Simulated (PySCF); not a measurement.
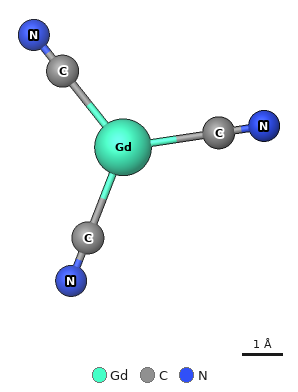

This is the input geometry for a relaxation of GdC3N3. Style: ball-and-stick. Shown face on.

Computed with RKS PBE0, Gd lcecp-1-SVP with ECP53, C def2-SVP, N def2-SVP; non-relativistic Hamiltonian with scalar-relativistic core potentials; density fitting in PySCF.

Input
```
mol = gto.M(atom='''
Gd    -0.00000    -0.00000    -0.00000
C      2.46286     0.00000    -0.00000
N      3.63289     0.00000    -0.00000
C     -1.23143     2.13290     0.00000
N     -1.81645     3.14618     0.00000
C     -1.23143    -2.13290     0.00000
N     -1.81644    -3.14618     0.00000''',
    basis={'Gd': 'lcecp-1-SVP', 'C': 'def2-SVP', 'N': 'def2-SVP'},
    ecp={'Gd': 'lcecp-1-SVP'},
    charge=0, spin=0)
mf = dft.RKS(mol, xc='PBE0')
mf.grids.atom_grid = (50, 194)  # f atoms: at least (60, 302), unpruned
mf = mf.density_fit()  # Gd AutoAux, C def2-universal-JKFIT, N def2-universal-JKFIT
mf.conv_tol = 1e-08; mf.max_cycle = 55
mf.kernel(dm0)
# quasi-Newton relaxation in Cartesian coordinates to a largest gradient under 0.00045 Eh/bohr, steps kept in the point group
```

Command:
```bash
OMP_NUM_THREADS=2 python run.py
```

### What does the optimiser find from here?

After 5 geometry steps the energy has fallen by 3.12 kcal/mol. The largest force component goes from 0.48 to 0.0031 eV/Å. The largest moves after the best rigid fit, 0.095 Å, are those of N3, N5 and N7. Largest moves by element: N 0.095 Å, C 0.092 Å. Gd stays in place. Among the contacts that change: Gd1–C2 2.463 → 2.371 Å. Cost: 45 s on 2 threads of AMD EPYC 7R43 64-Core Processor (Zen 3), on a shared host, peak memory 0.95 GiB.

History of the run:

| step | E − E(0), kcal/mol | largest force component, eV/Å |
| --- | --- | --- |
| 0 | 0.00 | 0.4848 |
| 1 | -2.11 | 0.6638 |
| 2 | -2.91 | 0.8571 |
| 3 | -3.10 | 0.2445 |
| 4 | -3.12 | 0.0226 |
| 5 | -3.12 | 0.0031 |

Final geometry:

```xyz
7

Gd    0.0000    0.0000    0.0000
C     2.3711    0.0000    0.0000
N     3.5378    0.0000    0.0000
C    -1.1856    2.0535    0.0000
N    -1.7689    3.0638    0.0000
C    -1.1856   -2.0535    0.0000
N    -1.7689   -3.0638    0.0000
```

The end point in the same view:

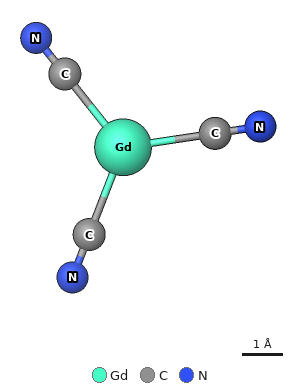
